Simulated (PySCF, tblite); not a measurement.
# C7H12BF: geometry, infrared bands and NMR shifts

Aim: predict the infrared bands and NMR shifts of C7H12BF (`C=C1C[C@@H](B(C)C)[C@@H]1F`).

The runs use tblite 0.8.0 and PySCF 2.14.0, with density-fitted response routines of our own; the level of theory stands in each step. All values are computed, except where a source is named. Atoms are numbered from 0 throughout.

### 1 The molecule as given

21 atoms, charge 0, multiplicity 1; geometry from: force field or distance geometry start.

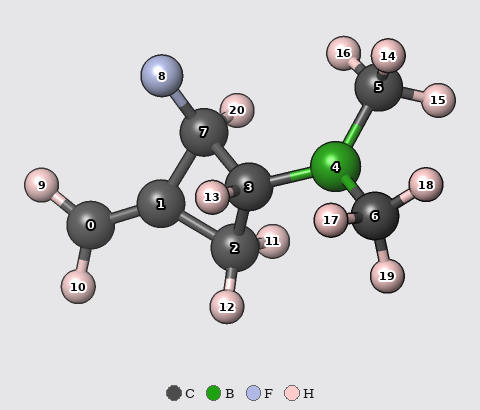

As it starts; carbon dark grey, boron green, fluorine light blue, hydrogen pink, atoms numbered.

### 2 Geometry optimisation with GFN2-xTB

The job: settings as JSON, then the geometry in Å.

```
{"job": {"kind": "relax", "xc": "GFN2-xTB", "basis": "xTB"}, "charge": 0, "multiplicity": 1}
C      3.348600     0.371600     0.597000
C      2.070300     0.072100     0.403700
C      1.264200    -0.174600    -0.826400
C      0.112200     0.408200    -0.002200
B     -1.308100    -0.122600    -0.333000
C     -2.175000    -1.096000     0.573800
C     -2.142700     0.754600    -1.398700
C      0.834600    -0.197000     1.180100
F      0.676300     0.492400     2.357000
H      3.800800     0.518100     1.578400
H      4.026500     0.506400    -0.256200
H      1.208300    -1.268700    -0.994200
H      1.540300     0.436800    -1.678100
H      0.174900     1.515600     0.097700
H     -3.016100    -0.468300     0.979000
H     -2.668000    -1.856900    -0.064800
H     -1.555300    -1.537500     1.365100
H     -1.976300     1.823800    -1.149800
H     -3.213300     0.544700    -1.297100
H     -1.745100     0.597200    -2.414400
H      0.734000    -1.302900     1.282600
```

Started as:

```console
$ OMP_NUM_THREADS=1 python probes_run.py task.json out
```

This one command runs all jobs of the session in turn.

Log:

```text
step      E/eV     max force
  0    -734.33836    2.378
  1    -734.58759    1.406
  2    -734.77110    1.469
  3    -734.84400    0.706
  4    -734.89356    0.567
  5    -734.93158    0.366
  6    -734.95169    0.372
  7    -734.97352    0.347
  8    -734.98795    0.303
  9    -734.99942    0.278
 10    -735.00961    0.274
 11    -735.02067    0.324
 12    -735.03056    0.265
 13    -735.03744    0.201
 14    -735.04216    0.176
 15    -735.04643    0.167
 16    -735.05030    0.172
 17    -735.05348    0.120
 18    -735.05624    0.127
 19    -735.05897    0.134
 20    -735.06179    0.142
 21    -735.06454    0.140
 22    -735.06709    0.119
 23    -735.06947    0.118
 24    -735.07161    0.109
 25    -735.07354    0.114
 26    -735.07563    0.125
 27    -735.07825    0.108
 28    -735.08147    0.136
 29    -735.08486    0.136
 30    -735.08802    0.134
 31    -735.09092    0.125
 32    -735.09381    0.119
 33    -735.09699    0.134
 34    -735.10068    0.149
 35    -735.10495    0.174
 36    -735.10931    0.149
 37    -735.11288    0.109
 38    -735.11553    0.105
 39    -735.11780    0.106
 40    -735.12027    0.118
 41    -735.12343    0.158
 42    -735.12721    0.179
 43    -735.13115    0.163
 44    -735.13453    0.113
 45    -735.13690    0.101
 46    -735.13800    0.104
 47    -735.13928    0.226
 48    -735.14021    0.120
 49    -735.14137    0.046
 50    -735.14178    0.076
 51    -735.14232    0.062
 52    -735.14278    0.049
 53    -735.14333    0.053
 54    -735.14386    0.052
 55    -735.14432    0.044
 56    -735.14465    0.046
 57    -735.14492    0.044
 58    -735.14516    0.039
 59    -735.14541    0.043
 60    -735.14566    0.036
 61    -735.14591    0.029
 62    -735.14612    0.025
 63    -735.14626    0.026
 64    -735.14636    0.023
 65    -735.14648    0.021
 66    -735.14663    0.026
 67    -735.14680    0.027
 68    -735.14697    0.032
 69    -735.14714    0.031
 70    -735.14738    0.033
 71    -735.14774    0.045
 72    -735.14815    0.049
 73    -735.14844    0.029
 74    -735.14859    0.026
 75    -735.14868    0.022
 76    -735.14876    0.023
 77    -735.14885    0.019
 78    -735.14895    0.020
 79    -735.14901    0.022
 80    -735.14912    0.022
 81    -735.14923    0.023
 82    -735.14931    0.021
 83    -735.14937    0.016
 84    -735.14940    0.013
 85    -735.14943    0.012
 86    -735.14946    0.013
 87    -735.14950    0.019
 88    -735.14955    0.022
 89    -735.14960    0.017
 90    -735.14962    0.012
 91    -735.14964    0.012
 92    -735.14966    0.012
 93    -735.14970    0.020
 94    -735.14975    0.025
 95    -735.14980    0.022
 96    -735.14984    0.013
 97    -735.14988    0.014
 98    -735.14992    0.013
 99    -735.14996    0.014
100    -735.15000    0.018
101    -735.15005    0.020
102    -735.15011    0.021
103    -735.15019    0.027
104    -735.15029    0.026
105    -735.15039    0.018
106    -735.15048    0.019
107    -735.15055    0.021
108    -735.15063    0.020
109    -735.15073    0.027
110    -735.15090    0.036
111    -735.15120    0.049
112    -735.15171    0.065
113    -735.15244    0.071
114    -735.15336    0.060
115    -735.15429    0.085
116    -735.15411    0.118
117    -735.15581    0.077
118    -735.15661    0.084
119    -735.15806    0.119
120    -735.15952    0.078
121    -735.16173    0.081
122    -735.16496    0.075
123    -735.16837    0.088
124    -735.14783    0.570
125    -735.17004    0.044
126    -735.17072    0.053
127    -735.17165    0.072
128    -735.17196    0.058
129    -735.17265    0.051
130    -735.17345    0.048
131    -735.17406    0.063
132    -735.17469    0.053
133    -735.17523    0.049
134    -735.17562    0.047
135    -735.17602    0.047
136    -735.17646    0.081
137    -735.17707    0.063
138    -735.17765    0.046
139    -735.17819    0.036
140    -735.17845    0.041
141    -735.17875    0.043
142    -735.17895    0.046
143    -735.17920    0.026
144    -735.17949    0.035
145    -735.17973    0.034
146    -735.18000    0.033
147    -735.18018    0.022
148    -735.18030    0.027
149    -735.18042    0.030
150    -735.18055    0.030
151    -735.18082    0.028
152    -735.18095    0.020
153    -735.18108    0.019
154    -735.18118    0.022
155    -735.18129    0.023
156    -735.18143    0.023
157    -735.18153    0.020
158    -735.18161    0.021
159    -735.18169    0.020
160    -735.18179    0.021
161    -735.18189    0.022
162    -735.18197    0.019
163    -735.18203    0.018
164    -735.18209    0.020
165    -735.18215    0.020
166    -735.18224    0.020
167    -735.18232    0.020
168    -735.18240    0.018
169    -735.18246    0.016
170    -735.18251    0.016
171    -735.18257    0.016
172    -735.18262    0.018
173    -735.18267    0.017
174    -735.18272    0.015
175    -735.18278    0.018
176    -735.18284    0.020
177    -735.18290    0.017
178    -735.18296    0.015
179    -735.18302    0.017
180    -735.18308    0.019
181    -735.18315    0.019
182    -735.18324    0.020
183    -735.18336    0.026
184    -735.18355    0.031
185    -735.18381    0.034
186    -735.18412    0.044
187    -735.18437    0.057
188    -735.18472    0.033
189    -735.18493    0.027
190    -735.18505    0.030
191    -735.18516    0.026
192    -735.18527    0.021
193    -735.18543    0.020
194    -735.18550    0.025
195    -735.18562    0.026
196    -735.18574    0.027
197    -735.18590    0.031
198    -735.18612    0.033
199    -735.18635    0.038
200    -735.18656    0.026
201    -735.18671    0.039
202    -735.18683    0.027
203    -735.18692    0.032
204    -735.18704    0.028
205    -735.18712    0.025
206    -735.18718    0.017
207    -735.18723    0.017
208    -735.18727    0.015
209    -735.18730    0.022
210    -735.18735    0.013
211    -735.18740    0.012
212    -735.18743    0.014
213    -735.18747    0.013
214    -735.18749    0.012
215    -735.18751    0.008
```

The steps of the relaxation: (not every step is listed)

```csv
step,energy from step 0 (eV),largest force (eV/Å)
0,0.0000,2.3778
1,-0.2492,1.4057
2,-0.4327,1.4693
3,-0.5056,0.7055
4,-0.5552,0.5670
5,-0.5932,0.3655
6,-0.6133,0.3720
7,-0.6352,0.3471
8,-0.6496,0.3033
28,-0.7431,0.1356
48,-0.8019,0.1204
68,-0.8086,0.0316
88,-0.8112,0.0217
108,-0.8123,0.0204
128,-0.8336,0.0584
148,-0.8419,0.0270
168,-0.8440,0.0177
188,-0.8464,0.0329
208,-0.8489,0.0147
210,-0.8490,0.0132
211,-0.8490,0.0116
212,-0.8491,0.0137
213,-0.8491,0.0130
214,-0.8491,0.0124
215,-0.8492,0.0077
```

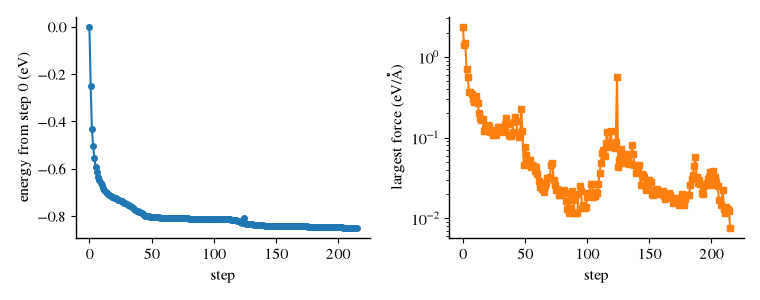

Energy and force, step by step.

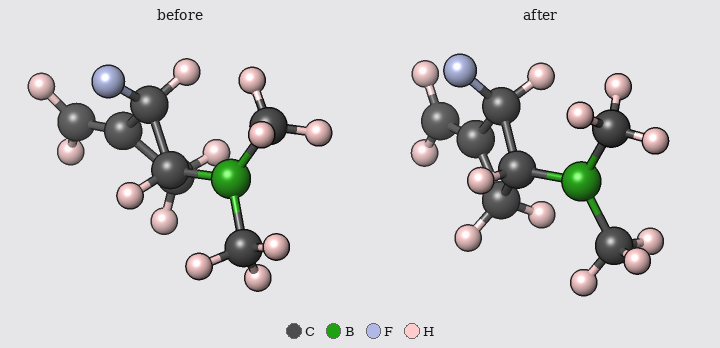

Before and after, at one scale.

Distances of close pairs at the start and the end, largest changes first:

```csv
bond,before (Å),after (Å),change (Å)
B4–C6,1.613,1.575,-0.038
C5–H14,1.125,1.090,-0.035
C3–C7,1.512,1.546,+0.034
C3–B4,1.552,1.581,+0.029
C6–H17,1.110,1.087,-0.023
C5–H15,1.109,1.087,-0.022
C1–C7,1.484,1.506,+0.022
C2–C3,1.532,1.553,+0.021
```

The next job starts from the end point, and lists it.

### 3 Harmonic vibrations with GFN2-xTB

The job: settings as JSON, then the geometry in Å.

```
{"job": {"kind": "ir", "xc": "GFN2-xTB", "basis": "xTB"}, "charge": 0, "multiplicity": 1}
C      3.370673     0.060773     0.479446
C      2.067551     0.109800     0.301210
C      1.163251     0.659614    -0.768835
C     -0.024918     0.537347     0.222983
B     -1.419288    -0.050331    -0.235084
C     -2.292756    -0.859638     0.795205
C     -1.914978     0.190340    -1.710141
C      0.898645    -0.251631     1.179038
F      0.952725     0.206762     2.478607
H      3.799325    -0.336000     1.384190
H      4.056943     0.425431    -0.266806
H      1.074405     0.001122    -1.632362
H      1.407614     1.661922    -1.116665
H     -0.210801     1.514056     0.682091
H     -2.523696    -0.240504     1.661688
H     -3.233381    -1.225164     0.391206
H     -1.749946    -1.716470     1.192431
H     -1.409110     1.004965    -2.222429
H     -2.987467     0.363233    -1.770385
H     -1.726324    -0.713134    -2.292184
H      0.692614    -1.325551     1.246325
```

Log:

```text
mode    cm-1     km/mol
  1     -78.7      2.77
  2      34.3      0.36
  3      53.5      0.13
  4      81.3      1.60
  5     121.2      1.15
  6     190.5      1.31
  7     206.3      3.96
  8     260.6      0.67
  9     301.9      1.59
 10     328.6      2.78
 11     400.0      0.65
 12     457.7      6.56
 13     529.5      7.92
 14     574.0      0.40
 15     673.1      3.66
 16     699.8      2.49
 17     740.3      1.51
 18     842.3      3.88
 19     857.5     98.12
 20     866.7      0.78
 21     888.6      7.81
 22     901.1     16.83
 23     934.1     31.35
 24     944.1     41.31
 25    1016.0     64.69
 26    1039.3      7.79
 27    1062.7     44.12
 28    1087.7     21.37
 29    1124.0      1.16
 30    1151.7    123.89
 31    1163.2     73.32
 32    1188.7     44.46
 33    1199.9     26.96
 34    1217.4      7.08
 35    1266.2     78.74
 36    1291.1     37.91
 37    1382.6     50.02
 38    1389.2     17.67
 39    1401.4      1.51
 40    1458.0      2.92
 41    1481.0      2.21
 42    1484.0      1.42
 43    1489.4      2.53
 44    1495.3      0.56
 45    1774.0     22.97
 46    2910.7     37.59
 47    2937.4     16.72
 48    2985.2     24.15
 49    2991.5     21.92
 50    3002.4     27.96
 51    3003.2     32.16
 52    3020.3     17.08
 53    3030.2     23.92
 54    3039.6     21.89
 55    3042.0     57.90
 56    3097.8     19.17
 57    3125.2     28.46
```

Which atoms move in the most intense modes:

```csv
cm⁻¹,km/mol,atoms
858,98.1,"B4 18 %, H16 11 %"
1016,64.7,"C3 26 %, H20 15 %, C7 14 %, H12 12 %"
1152,123.9,"B4 52 %, H20 13 %"
1163,73.3,"B4 31 %, H20 16 %, H13 15 %, H11 11 %"
1189,44.5,"H13 43 %, C3 12 %, H20 11 %"
1266,78.7,"C3 34 %, H20 13 %, B4 11 %, H13 11 %"
1383,50.0,"H19 23 %, H18 20 %, H17 16 %, C6 13 %"
3042,57.9,H15 82 %
```

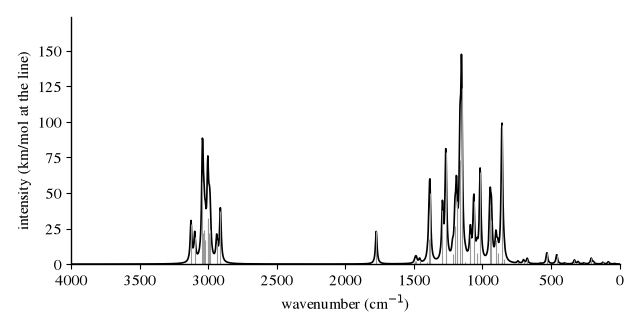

The infrared spectrum from these modes, unscaled. Lines are broadened to a width of 14 cm⁻¹ (Lorentzian).

### 4 Nuclear shieldings: PBE0/pcSseg-1

Same as in step 3 but for these lines:

```diff
@@ -1,2 +1,2 @@
-{"job": {"kind": "ir", "xc": "GFN2-xTB", "basis": "xTB"}, "charge": 0, "multiplicity": 1}
+{"job": {"kind": "nmr", "xc": "PBE0", "basis": "pcSseg-1"}, "charge": 0, "multiplicity": 1}
 C      3.370673     0.060773     0.479446
```

Method: GIAO PBE0/pcSseg-1 NMR shielding, non-relativistic, gas phase.

Log:

```text
coarse grid: 17216 points
cycle   1  E = -397.9536426867  dE =  1.045e+00  |g| = 6.583e-01  |ddm| = 4.078e+00
cycle   2  E = -397.9278351950  dE =  2.581e-02  |g| = 7.924e-01  |ddm| = 1.240e+00
cycle   3  E = -398.0489841392  dE = -1.211e-01  |g| = 1.009e-01  |ddm| = 7.032e-01
cycle   4  E = -398.0507069936  dE = -1.723e-03  |g| = 4.034e-02  |ddm| = 1.131e-01
cycle   5  E = -398.0510398524  dE = -3.329e-04  |g| = 1.264e-02  |ddm| = 4.281e-02
cycle   6  E = -398.0510753586  dE = -3.551e-05  |g| = 3.436e-03  |ddm| = 1.151e-02
cycle   7  E = -398.0510780661  dE = -2.707e-06  |g| = 6.559e-04  |ddm| = 3.194e-03
final grid: 165736 points
cycle   8  E = -398.1089634244  dE = -5.549e-05  |g| = 9.787e-03  |ddm| = 4.221e-02
cycle   9  E = -398.1089552489  dE =  8.176e-06  |g| = 1.188e-02  |ddm| = 1.927e-02
cycle  10  E = -398.1089867924  dE = -3.154e-05  |g| = 1.777e-03  |ddm| = 1.090e-02
cycle  11  E = -398.1089873636  dE = -5.712e-07  |g| = 2.789e-04  |ddm| = 1.616e-03
cycle  12  E = -398.1089873769  dE = -1.333e-08  |g| = 1.657e-04  |ddm| = 3.413e-04
cycle  13  E = -398.1089873831  dE = -6.142e-09  |g| = 2.098e-05  |ddm| = 1.507e-04
cycle  14  E = -398.1089873832  dE = -9.061e-11  |g| = 6.510e-06  |ddm| = 2.402e-05
converged SCF energy = -398.1089873832

GIAO shielding tensors (ppm)
atom      isotropic    diamagn.    paramagn.     s11        s22        s33       span
  0 C       69.321     251.148    -181.827    -42.206     82.229    167.942    210.149
  1 C       30.068     267.160    -237.092    -80.665     31.457    139.411    220.076
  2 C      158.425     249.153     -90.728    147.724    150.814    176.737     29.014
  3 C      141.570     252.541    -110.971    126.417    141.293    157.000     30.583
  4 B        9.762     186.089    -176.328    -47.601    -40.026    116.911    164.513
  5 C      175.204     252.828     -77.624    155.872    183.116    186.623     30.751
  6 C      171.997     252.965     -80.968    152.669    174.475    188.846     36.177
  7 C       91.313     244.490    -153.178     61.289     84.280    128.368     67.079
  8 F      353.214     472.572    -119.358    311.579    364.804    383.257     71.678
  9 H       25.986      29.595      -3.608     22.573     24.947     30.439      7.866
 10 H       26.266      29.556      -3.290     23.097     25.317     30.383      7.286
 11 H       29.377      32.462      -3.085     25.559     29.195     33.376      7.817
 12 H       28.740      31.553      -2.812     25.229     27.136     33.856      8.626
 13 H       29.433      32.192      -2.759     27.271     28.984     32.044      4.773
 14 H       30.737      30.341       0.396     26.178     29.981     36.054      9.876
 15 H       30.657      29.704       0.953     26.744     29.455     35.772      9.028
 16 H       30.631      31.593      -0.962     26.064     30.474     35.355      9.291
 17 H       30.624      31.915      -1.290     26.136     31.042     34.694      8.558
 18 H       30.576      29.238       1.338     26.549     29.186     35.994      9.444
 19 H       31.053      30.317       0.736     27.427     29.403     36.329      8.902
 20 H       26.338      32.362      -6.024     24.879     26.390     27.746      2.867
```

It took 78 s on 1 thread of Arm Neoverse N1, shared host; peak memory 1 GiB.

Shifts follow as δ = σ(reference) − σ, with reference shieldings (ppm) from runs at the same level and on the same kind of geometry: 1H TMS 31.72, 13C TMS 186.9, 19F CFCl3 170.9, 11B BF3·OEt2 100.1. The references are single molecules in the gas phase, so shifts against H2O, NH3, PH3, H3PO4 or CFCl3 are not on the usual liquid scales and can be off by tens of ppm. Atoms listed in one row are averaged.

```csv
atoms,environment,σ (ppm),δ (ppm),δ scaled to CDCl3
C1,fully substituted alkene carbon,30.1,156.9,151.2
C0,terminal =CH2 carbon,69.3,117.6,112.9
C7,allylic sp3 CH bonded to F,91.3,95.6,91.4
C3,sp3 CH bonded to B,141.6,45.4,42.4
C2,allylic sp3 CH2,158.4,28.5,25.9
"C5, C6",methyl carbon bonded to B,173.6,13.3,11.1
H9,hydrogen on a terminal =CH2 carbon,25.99,5.73,5.51
H10,hydrogen on a terminal =CH2 carbon,26.27,5.45,5.24
H20,hydrogen on an allylic sp3 CH bonded to F,26.34,5.38,5.18
H12,hydrogen on an allylic sp3 CH2,28.74,2.98,2.91
H11,hydrogen on an allylic sp3 CH2,29.38,2.34,2.31
H13,hydrogen on an sp3 CH bonded to B,29.43,2.28,2.26
"H14, H15, H16, H17, H18, H19",hydrogen on a methyl carbon bonded to B,30.71,1.00,1.05
B4,boron bonded to 3 C,9.8,90.3,–
F8,fluorine on an sp3 carbon,353.2,-182.3,–
```

The scaled column applies a straight-line fit of computed shieldings to shifts measured in CDCl3, and one for carbons that bear F (root-mean-square error 0.16 ppm for H, 1.9 ppm for C).

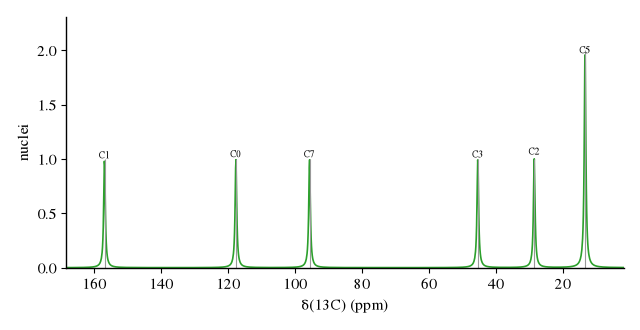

13C lines at the computed shifts, without couplings. Lines are broadened to a width of 0.57 ppm (Lorentzian).

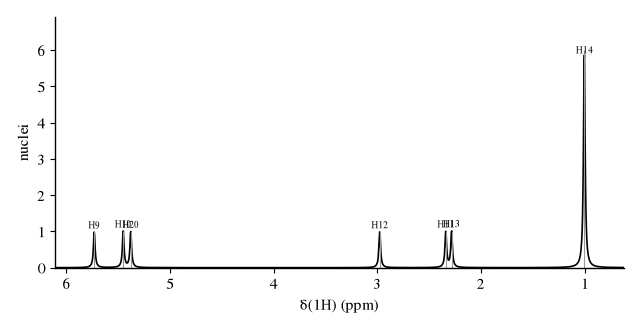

1H lines at the computed shifts, without couplings. Lines are broadened to a width of 0.02 ppm (Lorentzian).

Charges from the same density, by scheme (e):

```csv
atoms,Mulliken,IAO,Hirshfeld,ESP fit
C0,-0.05,-0.33,-0.11,-0.59
C1,-0.40,0.00,-0.01,0.13
C2,-0.07,-0.28,-0.07,-0.17
C3,-0.49,-0.27,-0.10,-0.25
B4,0.52,0.34,0.22,0.66
"C5, C6",-0.52,-0.58,-0.20,-0.70
C7,0.32,0.17,0.06,0.27
F8,-0.33,-0.32,-0.13,-0.27
```

Mulliken charges:

C0 -0.05; C1 -0.40; C2 -0.07; C3 -0.49; B4 0.52; C5 -0.51; C6 -0.52; C7 0.32; F8 -0.33; H9 0.11; H10 0.11; H11 0.13; H12 0.13; H13 0.16; H14 0.14; H15 0.12; H16 0.13; H17 0.12; H18 0.13; H19 0.14; H20 0.10

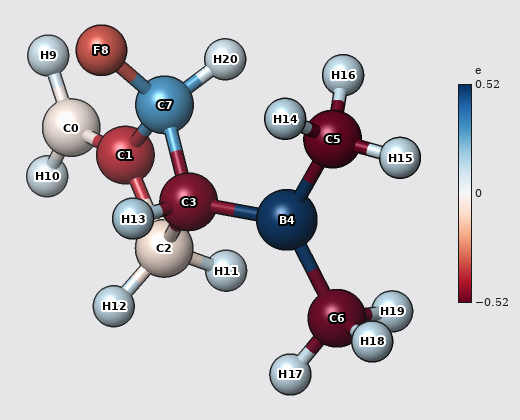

Mulliken charges, as colours on the atoms.

Mayer bond orders: C0–C1 2.02, C1–C2 1.01, C2–C3 1.03, C3–B4 0.90, B4–C5 1.06, B4–C6 1.07, C3–C7 1.01, C7–F8 0.90, C7–C1 0.98.

Ring of atoms C1, C2, C3, C7: NICS(0) -0.2, NICS(1) -1.9, NICS(1)zz 2.1 ppm (means of both faces; NICS(1) differs between them: -3.1 and -0.7).

### 5 What came out

```
                                                               quantity                                         value
                              strongest single infrared mode (GFN2-xTB)                         1152 cm⁻¹, 124 km/mol
                                           zero-point energy (GFN2-xTB)                                107.6 kcal/mol
13C shifts against TMS (PBE0/pcSseg-1, means over atoms taken as alike)      156.9, 117.6, 95.6, 45.4, 28.5, 13.3 ppm
 1H shifts against TMS (PBE0/pcSseg-1, means over atoms taken as alike)  5.73, 5.45, 5.38, 2.98, 2.34, 2.28, 1.00 ppm
                            11B shifts against BF3·OEt2 (PBE0/pcSseg-1)                                      90.3 ppm
                               19F shifts against CFCl3 (PBE0/pcSseg-1)                                    -182.3 ppm
```

**Reading.** Over 215 steps the energy fell by 0.849 eV; of the close pairs, B4–C6 changed most, 1.613 to 1.575 Å. The lowest mode is imaginary (79i cm⁻¹), so the xTB geometry is not a minimum. The strongest single mode, at 1152 cm⁻¹, moves mainly B4. GFN2-xTB is a fitted tight-binding method: band positions and strengths are rough. Its intensities can rank the bands wrongly. C1 (fully substituted alkene carbon) lies farthest downfield among carbon, at 156.9 ppm; an sp2 carbon of a C=C bond.
